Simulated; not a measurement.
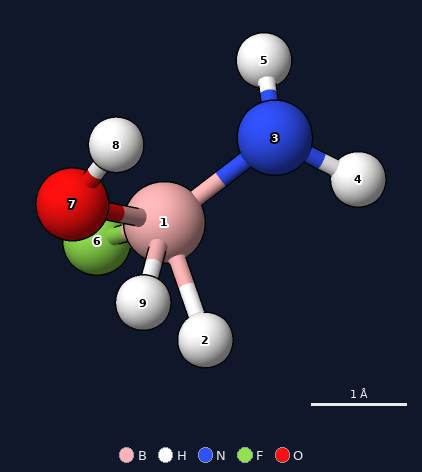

Figure 1. The structure as given in the input (ball-and-stick view, seen at an oblique angle; atoms are numbered from 1 in the order of the input). Bond lengths as drawn: B–F 1.35 Å, B–H 1.39 to 1.42 Å, B–N 1.47 Å, B–O 1.56 Å, H–N 1.01 to 1.02 Å and H–O 0.97 Å.

# Run report: BNH$_{5}$OF, molecular dynamics (part 1 of 3)

System: BNH$_{5}$OF.
Method: RKS PBE0/6-31G*.

It belongs to a series of runs on one base structure; here: dynamics from the highest image of the converged band. Figures and captions count atoms from 1; the log counts them from 0 in places.

**The input**
```yaml
crystal:
  periodic: [false, false, false]
  atoms:
    - { symbol: B, position_ang: [0.071038, 0.375499, 0.027026] }
    - { symbol: H, position_ang: [-0.109512, -0.506548, 1.080479] }
    - { symbol: "N", position_ang: [1.457437, 0.196339, -0.420573] }
    - { symbol: H, position_ang: [1.776033, -0.765789, -0.407221] }
    - { symbol: H, position_ang: [1.588004, 0.542948, -1.367149] }
    - { symbol: F, position_ang: [-0.998284, 0.271263, -0.793336] }
    - { symbol: O, position_ang: [-0.086676, 1.624791, 0.942998] }
    - { symbol: H, position_ang: [0.821283, 1.945677, 1.070251] }
    - { symbol: H, position_ang: [-0.124926, 0.44642, 1.435526] }
basis:
  gaussian: { orbitals: "6-31G*" }
hamiltonian:
  xc: pbe0
md:
  timestep: 0.5
  n_steps: 200
  ensemble: nve
  temperature: 300.0
  initial_velocities: maxwell_boltzmann
  seed: 5936
```

Run as:
```bash
dft run input.yaml --threads 1 --pin off --max-ram 2048MiB --backend cpu --events-out ev --progress --plain --runs-dir out
```

**What the program printed**
```
Engine: dft, x86_64-unknown-linux-gnu
Functional definition: PBE0
  parameter a = 0.25
  parameter kappa = 0.804
  parameter beta = 0.06672455060314922
  exchange = (1 - a)*pbe_x(kappa = kappa, mu = beta*pi^2/3) + a*exact_x
  correlation = pbe_c(beta = beta)
765 factors; integrals over basis functions are off by at most 6.0e-4 eV
mean field evaluation 1: about -6998.3367 eV, gradient 6.1e1 eV
mean field evaluation 2: about -6993.4821 eV, gradient 7.9e1 eV
mean field evaluation 4: about -7004.8275 eV, gradient 3.0e0 eV
mean field evaluation 8: about -7004.8512 eV, gradient 7.0e-2 eV
mean field -7004.85123639 eV, -257.4235348788 hartree, gradient 3.1e-5 eV, S^2 0.000000; 0 other end points of the search recorded, 0 dependent functions left out
the calculation of the forces begins
reference -7004.85125226 eV, -257.4235354618 hartree; 17, 17 occupied and 53, 53 virtual orbitals, 765 factors
md step     0: t =     0.00 fs  T =   300.0 K  F+E_penalty+E_count = -7004.85123639 eV  E_kin = 0.271446 eV  conserved = -7004.57979040 eV  (24 SCF iters)
these checks for a lower state are left out or cut short: starts, cluster_reference, orbital_swaps, neighbouring_geometries, increment
765 factors; integrals over basis functions are off by at most 6.0e-4 eV
mean field evaluation 16: about -7004.8338 eV, gradient 9.5e-1 eV
mean field -7004.84520367 eV, -257.4233131803 hartree, gradient 8.5e-5 eV, S^2 0.000000; 0 other end points of the search recorded, 0 dependent functions left out
the calculation of the forces begins
reference -7004.84521950 eV, -257.4233137619 hartree; 17, 17 occupied and 53, 53 virtual orbitals, 765 factors
md step     1: t =     0.50 fs  T =   293.5 K  F+E_penalty+E_count = -7004.84520367 eV  E_kin = 0.265525 eV  conserved = -7004.57967911 eV  (27 SCF iters)
[... from here on the SCF iterations and repeated set-up lines of each step are left out, up to the last step ...]
md step     2: t =     1.00 fs  T =   275.6 K  F+E_penalty+E_count = -7004.82878016 eV  E_kin = 0.249400 eV  conserved = -7004.57938040 eV  (26 SCF iters)
md step     3: t =     1.50 fs  T =   251.5 K  F+E_penalty+E_count = -7004.80659371 eV  E_kin = 0.227572 eV  conserved = -7004.57902174 eV  (26 SCF iters)
md step     4: t =     2.00 fs  T =   227.0 K  F+E_penalty+E_count = -7004.78418517 eV  E_kin = 0.205424 eV  conserved = -7004.57876100 eV  (26 SCF iters)
md step     5: t =     2.50 fs  T =   206.6 K  F+E_penalty+E_count = -7004.76559617 eV  E_kin = 0.186899 eV  conserved = -7004.57869752 eV  (26 SCF iters)
md step     6: t =     3.00 fs  T =   191.2 K  F+E_penalty+E_count = -7004.75185805 eV  E_kin = 0.173044 eV  conserved = -7004.57881440 eV  (26 SCF iters)
md step     7: t =     3.50 fs  T =   179.3 K  F+E_penalty+E_count = -7004.74122096 eV  E_kin = 0.162219 eV  conserved = -7004.57900231 eV  (27 SCF iters)
md step     8: t =     4.00 fs  T =   167.6 K  F+E_penalty+E_count = -7004.73079468 eV  E_kin = 0.151658 eV  conserved = -7004.57913664 eV  (27 SCF iters)
md step     9: t =     4.50 fs  T =   154.0 K  F+E_penalty+E_count = -7004.71846513 eV  E_kin = 0.139321 eV  conserved = -7004.57914460 eV  (27 SCF iters)
md step    10: t =     5.00 fs  T =   138.2 K  F+E_penalty+E_count = -7004.70405605 eV  E_kin = 0.125030 eV  conserved = -7004.57902610 eV  (26 SCF iters)
md step    11: t =     5.50 fs  T =   122.2 K  F+E_penalty+E_count = -7004.68936823 eV  E_kin = 0.110530 eV  conserved = -7004.57883851 eV  (27 SCF iters)
md step    12: t =     6.00 fs  T =   109.0 K  F+E_penalty+E_count = -7004.67730027 eV  E_kin = 0.098633 eV  conserved = -7004.57866749 eV  (27 SCF iters)
md step    13: t =     6.50 fs  T =   101.6 K  F+E_penalty+E_count = -7004.67050323 eV  E_kin = 0.091908 eV  conserved = -7004.57859564 eV  (23 SCF iters)
md step    14: t =     7.00 fs  T =   101.0 K  F+E_penalty+E_count = -7004.67008244 eV  E_kin = 0.091412 eV  conserved = -7004.57867093 eV  (23 SCF iters)
md step    15: t =     7.50 fs  T =   106.1 K  F+E_penalty+E_count = -7004.67485452 eV  E_kin = 0.095972 eV  conserved = -7004.57888212 eV  (24 SCF iters)
md step    16: t =     8.00 fs  T =   113.2 K  F+E_penalty+E_count = -7004.68153825 eV  E_kin = 0.102384 eV  conserved = -7004.57915473 eV  (27 SCF iters)
md step    17: t =     8.50 fs  T =   117.8 K  F+E_penalty+E_count = -7004.68592975 eV  E_kin = 0.106555 eV  conserved = -7004.57937506 eV  (26 SCF iters)
md step    18: t =     9.00 fs  T =   116.3 K  F+E_penalty+E_count = -7004.68467642 eV  E_kin = 0.105240 eV  conserved = -7004.57943627 eV  (25 SCF iters)
md step    19: t =     9.50 fs  T =   107.9 K  F+E_penalty+E_count = -7004.67692052 eV  E_kin = 0.097630 eV  conserved = -7004.57929065 eV  (27 SCF iters)
md step    20: t =    10.00 fs  T =    95.1 K  F+E_penalty+E_count = -7004.66500403 eV  E_kin = 0.086020 eV  conserved = -7004.57898453 eV  (26 SCF iters)
md step    21: t =    10.50 fs  T =    83.0 K  F+E_penalty+E_count = -7004.65371657 eV  E_kin = 0.075066 eV  conserved = -7004.57865026 eV  (24 SCF iters)
md step    22: t =    11.00 fs  T =    77.1 K  F+E_penalty+E_count = -7004.64824747 eV  E_kin = 0.069805 eV  conserved = -7004.57844253 eV  (23 SCF iters)
md step    23: t =    11.50 fs  T =    81.1 K  F+E_penalty+E_count = -7004.65182381 eV  E_kin = 0.073373 eV  conserved = -7004.57845090 eV  (24 SCF iters)
md step    24: t =    12.00 fs  T =    94.7 K  F+E_penalty+E_count = -7004.66435110 eV  E_kin = 0.085702 eV  conserved = -7004.57864874 eV  (24 SCF iters)
md step    25: t =    12.50 fs  T =   114.8 K  F+E_penalty+E_count = -7004.68280086 eV  E_kin = 0.103880 eV  conserved = -7004.57892054 eV  (27 SCF iters)
md step    26: t =    13.00 fs  T =   136.9 K  F+E_penalty+E_count = -7004.70296348 eV  E_kin = 0.123828 eV  conserved = -7004.57913584 eV  (26 SCF iters)
md step    27: t =    13.50 fs  T =   157.2 K  F+E_penalty+E_count = -7004.72146485 eV  E_kin = 0.142252 eV  conserved = -7004.57921278 eV  (26 SCF iters)
md step    28: t =    14.00 fs  T =   174.5 K  F+E_penalty+E_count = -7004.73706534 eV  E_kin = 0.157925 eV  conserved = -7004.57914029 eV  (27 SCF iters)
md step    29: t =    14.50 fs  T =   190.0 K  F+E_penalty+E_count = -7004.75086349 eV  E_kin = 0.171897 eV  conserved = -7004.57896611 eV  (27 SCF iters)
md step    30: t =    15.00 fs  T =   206.4 K  F+E_penalty+E_count = -7004.76555697 eV  E_kin = 0.186786 eV  conserved = -7004.57877049 eV  (26 SCF iters)
md step    31: t =    15.50 fs  T =   227.2 K  F+E_penalty+E_count = -7004.78417700 eV  E_kin = 0.205543 eV  conserved = -7004.57863428 eV  (27 SCF iters)
md step    32: t =    16.00 fs  T =   254.4 K  F+E_penalty+E_count = -7004.80882077 eV  E_kin = 0.230215 eV  conserved = -7004.57860551 eV  (26 SCF iters)
md step    33: t =    16.50 fs  T =   288.7 K  F+E_penalty+E_count = -7004.83991811 eV  E_kin = 0.261244 eV  conserved = -7004.57867397 eV  (26 SCF iters)
md step    34: t =    17.00 fs  T =   328.9 K  F+E_penalty+E_count = -7004.87641126 eV  E_kin = 0.297639 eV  conserved = -7004.57877221 eV  (26 SCF iters)
md step    35: t =    17.50 fs  T =   373.6 K  F+E_penalty+E_count = -7004.91683187 eV  E_kin = 0.338024 eV  conserved = -7004.57880743 eV  (25 SCF iters)
md step    36: t =    18.00 fs  T =   422.2 K  F+E_penalty+E_count = -7004.96076985 eV  E_kin = 0.382051 eV  conserved = -7004.57871874 eV  (25 SCF iters)
md step    37: t =    18.50 fs  T =   476.7 K  F+E_penalty+E_count = -7005.00984499 eV  E_kin = 0.431304 eV  conserved = -7004.57854091 eV  (25 SCF iters)
md step    38: t =    19.00 fs  T =   540.2 K  F+E_penalty+E_count = -7005.06721985 eV  E_kin = 0.488777 eV  conserved = -7004.57844320 eV  (26 SCF iters)
md step    39: t =    19.50 fs  T =   615.0 K  F+E_penalty+E_count = -7005.13512405 eV  E_kin = 0.556429 eV  conserved = -7004.57869509 eV  (26 SCF iters)
md step    40: t =    20.00 fs  T =   697.9 K  F+E_penalty+E_count = -7005.21100076 eV  E_kin = 0.631491 eV  conserved = -7004.57950958 eV  (24 SCF iters)
md step    41: t =    20.50 fs  T =   778.0 K  F+E_penalty+E_count = -7005.28468936 eV  E_kin = 0.703931 eV  conserved = -7004.58075800 eV  (28 SCF iters)
md step    42: t =    21.00 fs  T =   838.9 K  F+E_penalty+E_count = -7005.34075037 eV  E_kin = 0.759044 eV  conserved = -7004.58170671 eV  (28 SCF iters)
md step    43: t =    21.50 fs  T =   870.8 K  F+E_penalty+E_count = -7005.36918203 eV  E_kin = 0.787932 eV  conserved = -7004.58124957 eV  (27 SCF iters)
md step    44: t =    22.00 fs  T =   885.2 K  F+E_penalty+E_count = -7005.38008298 eV  E_kin = 0.800914 eV  conserved = -7004.57916898 eV  (27 SCF iters)
md step    45: t =    22.50 fs  T =   914.1 K  F+E_penalty+E_count = -7005.40449889 eV  E_kin = 0.827125 eV  conserved = -7004.57737402 eV  (27 SCF iters)
md step    46: t =    23.00 fs  T =   982.6 K  F+E_penalty+E_count = -7005.46727438 eV  E_kin = 0.889065 eV  conserved = -7004.57820910 eV  (27 SCF iters)
md step    47: t =    23.50 fs  T =  1078.0 K  F+E_penalty+E_count = -7005.55646275 eV  E_kin = 0.975364 eV  conserved = -7004.58109831 eV  (27 SCF iters)
md step    48: t =    24.00 fs  T =  1158.5 K  F+E_penalty+E_count = -7005.63153881 eV  E_kin = 1.048219 eV  conserved = -7004.58331983 eV  (27 SCF iters)
md step    49: t =    24.50 fs  T =  1190.1 K  F+E_penalty+E_count = -7005.66031624 eV  E_kin = 1.076822 eV  conserved = -7004.58349426 eV  (24 SCF iters)
md step    50: t =    25.00 fs  T =  1168.4 K  F+E_penalty+E_count = -7005.63944115 eV  E_kin = 1.057203 eV  conserved = -7004.58223788 eV  (24 SCF iters)
md step    51: t =    25.50 fs  T =  1112.4 K  F+E_penalty+E_count = -7005.58718899 eV  E_kin = 1.006534 eV  conserved = -7004.58065530 eV  (24 SCF iters)
md step    52: t =    26.00 fs  T =  1048.1 K  F+E_penalty+E_count = -7005.52771197 eV  E_kin = 0.948317 eV  conserved = -7004.57939463 eV  (24 SCF iters)
md step    53: t =    26.50 fs  T =   997.2 K  F+E_penalty+E_count = -7005.48092926 eV  E_kin = 0.902317 eV  conserved = -7004.57861260 eV  (24 SCF iters)
md step    54: t =    27.00 fs  T =   974.0 K  F+E_penalty+E_count = -7005.45955612 eV  E_kin = 0.881318 eV  conserved = -7004.57823809 eV  (24 SCF iters)
md step    55: t =    27.50 fs  T =   985.4 K  F+E_penalty+E_count = -7005.46975816 eV  E_kin = 0.891571 eV  conserved = -7004.57818683 eV  (24 SCF iters)
md step    56: t =    28.00 fs  T =  1032.0 K  F+E_penalty+E_count = -7005.51223079 eV  E_kin = 0.933771 eV  conserved = -7004.57846006 eV  (24 SCF iters)
md step    57: t =    28.50 fs  T =  1108.5 K  F+E_penalty+E_count = -7005.58215166 eV  E_kin = 1.003003 eV  conserved = -7004.57914868 eV  (24 SCF iters)
md step    58: t =    29.00 fs  T =  1202.0 K  F+E_penalty+E_count = -7005.66796266 eV  E_kin = 1.087614 eV  conserved = -7004.58034907 eV  (24 SCF iters)
md step    59: t =    29.50 fs  T =  1291.2 K  F+E_penalty+E_count = -7005.75031692 eV  E_kin = 1.168335 eV  conserved = -7004.58198229 eV  (25 SCF iters)
md step    60: t =    30.00 fs  T =  1348.9 K  F+E_penalty+E_count = -7005.80398942 eV  E_kin = 1.220469 eV  conserved = -7004.58352091 eV  (24 SCF iters)
md step    61: t =    30.50 fs  T =  1351.4 K  F+E_penalty+E_count = -7005.80661794 eV  E_kin = 1.222789 eV  conserved = -7004.58382931 eV  (24 SCF iters)
md step    62: t =    31.00 fs  T =  1297.3 K  F+E_penalty+E_count = -7005.75560120 eV  E_kin = 1.173817 eV  conserved = -7004.58178417 eV  (24 SCF iters)
md step    63: t =    31.50 fs  T =  1220.7 K  F+E_penalty+E_count = -7005.68264607 eV  E_kin = 1.104547 eV  conserved = -7004.57809864 eV  (24 SCF iters)
md step    64: t =    32.00 fs  T =  1177.0 K  F+E_penalty+E_count = -7005.64099887 eV  E_kin = 1.064956 eV  conserved = -7004.57604319 eV  (24 SCF iters)
md step    65: t =    32.50 fs  T =  1195.6 K  F+E_penalty+E_count = -7005.65960309 eV  E_kin = 1.081762 eV  conserved = -7004.57784090 eV  (24 SCF iters)
md step    66: t =    33.00 fs  T =  1251.0 K  F+E_penalty+E_count = -7005.71337580 eV  E_kin = 1.131962 eV  conserved = -7004.58141349 eV  (24 SCF iters)
md step    67: t =    33.50 fs  T =  1290.0 K  F+E_penalty+E_count = -7005.75067924 eV  E_kin = 1.167187 eV  conserved = -7004.58349237 eV  (24 SCF iters)
md step    68: t =    34.00 fs  T =  1277.3 K  F+E_penalty+E_count = -7005.73903032 eV  E_kin = 1.155739 eV  conserved = -7004.58329138 eV  (24 SCF iters)
md step    69: t =    34.50 fs  T =  1212.6 K  F+E_penalty+E_count = -7005.67902544 eV  E_kin = 1.097158 eV  conserved = -7004.58186782 eV  (23 SCF iters)
md step    70: t =    35.00 fs  T =  1117.0 K  F+E_penalty+E_count = -7005.59094809 eV  E_kin = 1.010651 eV  conserved = -7004.58029669 eV  (24 SCF iters)
md step    71: t =    35.50 fs  T =  1016.5 K  F+E_penalty+E_count = -7005.49883517 eV  E_kin = 0.919771 eV  conserved = -7004.57906375 eV  (24 SCF iters)
md step    72: t =    36.00 fs  T =   932.9 K  F+E_penalty+E_count = -7005.42234175 eV  E_kin = 0.844084 eV  conserved = -7004.57825752 eV  (24 SCF iters)
md step    73: t =    36.50 fs  T =   880.6 K  F+E_penalty+E_count = -7005.37462387 eV  E_kin = 0.796763 eV  conserved = -7004.57786064 eV  (24 SCF iters)
md step    74: t =    37.00 fs  T =   866.7 K  F+E_penalty+E_count = -7005.36215000 eV  E_kin = 0.784241 eV  conserved = -7004.57790931 eV  (24 SCF iters)
md step    75: t =    37.50 fs  T =   890.2 K  F+E_penalty+E_count = -7005.38400662 eV  E_kin = 0.805484 eV  conserved = -7004.57852219 eV  (24 SCF iters)
md step    76: t =    38.00 fs  T =   939.9 K  F+E_penalty+E_count = -7005.43025811 eV  E_kin = 0.850445 eV  conserved = -7004.57981326 eV  (24 SCF iters)
md step    77: t =    38.50 fs  T =   993.7 K  F+E_penalty+E_count = -7005.48080125 eV  E_kin = 0.899151 eV  conserved = -7004.58165048 eV  (24 SCF iters)
md step    78: t =    39.00 fs  T =  1022.5 K  F+E_penalty+E_count = -7005.50843908 eV  E_kin = 0.925174 eV  conserved = -7004.58326545 eV  (24 SCF iters)
md step    79: t =    39.50 fs  T =  1004.0 K  F+E_penalty+E_count = -7005.49152824 eV  E_kin = 0.908419 eV  conserved = -7004.58310944 eV  (24 SCF iters)
md step    80: t =    40.00 fs  T =   946.5 K  F+E_penalty+E_count = -7005.43643890 eV  E_kin = 0.856367 eV  conserved = -7004.58007195 eV  (24 SCF iters)
md step    81: t =    40.50 fs  T =   899.9 K  F+E_penalty+E_count = -7005.39029947 eV  E_kin = 0.814218 eV  conserved = -7004.57608120 eV  (24 SCF iters)
md step    82: t =    41.00 fs  T =   922.6 K  F+E_penalty+E_count = -7005.41036359 eV  E_kin = 0.834814 eV  conserved = -7004.57554924 eV  (24 SCF iters)
md step    83: t =    41.50 fs  T =  1021.5 K  F+E_penalty+E_count = -7005.50359148 eV  E_kin = 0.924256 eV  conserved = -7004.57933567 eV  (24 SCF iters)
md step    84: t =    42.00 fs  T =  1140.7 K  F+E_penalty+E_count = -7005.61544843 eV  E_kin = 1.032137 eV  conserved = -7004.58331140 eV  (24 SCF iters)
md step    85: t =    42.50 fs  T =  1217.1 K  F+E_penalty+E_count = -7005.68568317 eV  E_kin = 1.101283 eV  conserved = -7004.58440000 eV  (24 SCF iters)
md step    86: t =    43.00 fs  T =  1227.7 K  F+E_penalty+E_count = -7005.69391268 eV  E_kin = 1.110838 eV  conserved = -7004.58307421 eV  (24 SCF iters)
md step    87: t =    43.50 fs  T =  1188.9 K  F+E_penalty+E_count = -7005.65672255 eV  E_kin = 1.075705 eV  conserved = -7004.58101735 eV  (25 SCF iters)
md step    88: t =    44.00 fs  T =  1132.7 K  F+E_penalty+E_count = -7005.60418391 eV  E_kin = 1.024868 eV  conserved = -7004.57931628 eV  (24 SCF iters)
md step    89: t =    44.50 fs  T =  1088.0 K  F+E_penalty+E_count = -7005.56271559 eV  E_kin = 0.984405 eV  conserved = -7004.57831047 eV  (24 SCF iters)
md step    90: t =    45.00 fs  T =  1072.9 K  F+E_penalty+E_count = -7005.54873741 eV  E_kin = 0.970777 eV  conserved = -7004.57795996 eV  (23 SCF iters)
md step    91: t =    45.50 fs  T =  1094.5 K  F+E_penalty+E_count = -7005.56847472 eV  E_kin = 0.990341 eV  conserved = -7004.57813336 eV  (24 SCF iters)
md step    92: t =    46.00 fs  T =  1150.3 K  F+E_penalty+E_count = -7005.61959960 eV  E_kin = 1.040852 eV  conserved = -7004.57874731 eV  (24 SCF iters)
md step    93: t =    46.50 fs  T =  1229.7 K  F+E_penalty+E_count = -7005.69247048 eV  E_kin = 1.112672 eV  conserved = -7004.57979875 eV  (25 SCF iters)
md step    94: t =    47.00 fs  T =  1314.2 K  F+E_penalty+E_count = -7005.77044623 eV  E_kin = 1.189155 eV  conserved = -7004.58129107 eV  (25 SCF iters)
md step    95: t =    47.50 fs  T =  1378.7 K  F+E_penalty+E_count = -7005.83045921 eV  E_kin = 1.247441 eV  conserved = -7004.58301802 eV  (27 SCF iters)
md step    96: t =    48.00 fs  T =  1395.7 K  F+E_penalty+E_count = -7005.84708172 eV  E_kin = 1.262828 eV  conserved = -7004.58425331 eV  (27 SCF iters)
md step    97: t =    48.50 fs  T =  1348.9 K  F+E_penalty+E_count = -7005.80423151 eV  E_kin = 1.220503 eV  conserved = -7004.58372857 eV  (28 SCF iters)
md step    98: t =    49.00 fs  T =  1251.8 K  F+E_penalty+E_count = -7005.71335484 eV  E_kin = 1.132623 eV  conserved = -7004.58073162 eV  (27 SCF iters)
md step    99: t =    49.50 fs  T =  1153.7 K  F+E_penalty+E_count = -7005.62098076 eV  E_kin = 1.043914 eV  conserved = -7004.57706645 eV  (27 SCF iters)
md step   100: t =    50.00 fs  T =  1109.9 K  F+E_penalty+E_count = -7005.58057432 eV  E_kin = 1.004259 eV  conserved = -7004.57631548 eV  (25 SCF iters)
md step   101: t =    50.50 fs  T =  1131.6 K  F+E_penalty+E_count = -7005.60303207 eV  E_kin = 1.023856 eV  conserved = -7004.57917596 eV  (27 SCF iters)
md step   102: t =    51.00 fs  T =  1176.9 K  F+E_penalty+E_count = -7005.64729636 eV  E_kin = 1.064880 eV  conserved = -7004.58241637 eV  (27 SCF iters)
md step   103: t =    51.50 fs  T =  1194.5 K  F+E_penalty+E_count = -7005.66429524 eV  E_kin = 1.080850 eV  conserved = -7004.58344499 eV  (27 SCF iters)
md step   104: t =    52.00 fs  T =  1163.6 K  F+E_penalty+E_count = -7005.63528105 eV  E_kin = 1.052822 eV  conserved = -7004.58245913 eV  (27 SCF iters)
md step   105: t =    52.50 fs  T =  1095.6 K  F+E_penalty+E_count = -7005.57209978 eV  E_kin = 0.991310 eV  conserved = -7004.58078996 eV  (27 SCF iters)
md step   106: t =    53.00 fs  T =  1016.1 K  F+E_penalty+E_count = -7005.49880341 eV  E_kin = 0.919425 eV  conserved = -7004.57937834 eV  (27 SCF iters)
md step   107: t =    53.50 fs  T =   948.8 K  F+E_penalty+E_count = -7005.43702530 eV  E_kin = 0.858502 eV  conserved = -7004.57852346 eV  (27 SCF iters)
```

Timing: the PBE0/6-31G* dynamics run behind this (9 atoms in its input) took 5.5 min of wall time on one thread of Intel Xeon Platinum 8488C (Sapphire Rapids), with a peak memory of 0.14 GiB. The host was shared, so the time is rough. The program was a development build.
